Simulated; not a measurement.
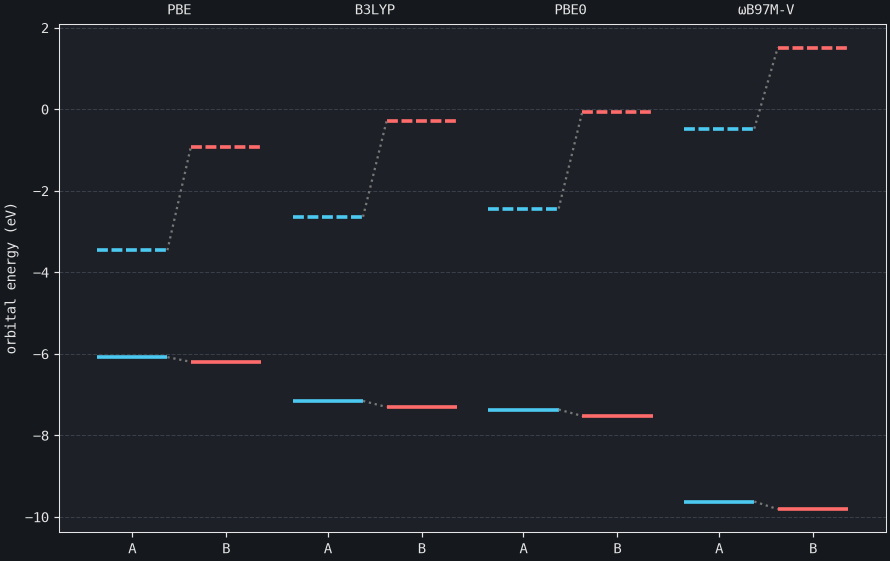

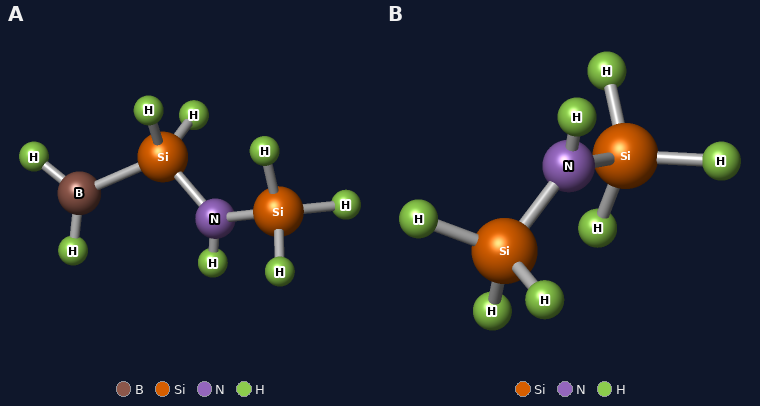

One change: A, BSi₂NH₈ (SMILES B[SiH2]N[SiH3]), becomes B, Si₂NH₇ (SMILES [SiH3]N[SiH3]). BH₂ on Si is replaced by H. HOMO (solid) and LUMO (dashed) computed in def2-TZVPP at PBE0-D4/def2-TZVP geometries, both minima by their frequencies, gas phase. Empty levels above zero depend strongly on the basis.

> What does the change do to HOMO and LUMO?

PBE: the HOMO falls by 0.12 eV, the LUMO rises by 2.54 eV, and the separation goes from 2.62 to 5.28 eV. B3LYP: the HOMO falls by 0.15 eV, the LUMO rises by 2.34 eV, and the separation goes from 4.52 to 7.01 eV. PBE0: the HOMO falls by 0.16 eV, the LUMO rises by 2.36 eV, and the separation goes from 4.93 to 7.44 eV. ωB97M-V: the HOMO falls by 0.19 eV, the LUMO rises by 1.99 eV, and the separation goes from 9.15 to 11.32 eV.

> Do the functionals agree on the effect?

They agree on the direction for both levels; the HOMO shift lies between −0.19 and −0.12 eV and the LUMO shift between 1.99 and 2.54 eV, while the separations themselves differ by up to 6.5 eV between functionals.

Known limits of this run: one conformer of each flexible molecule.
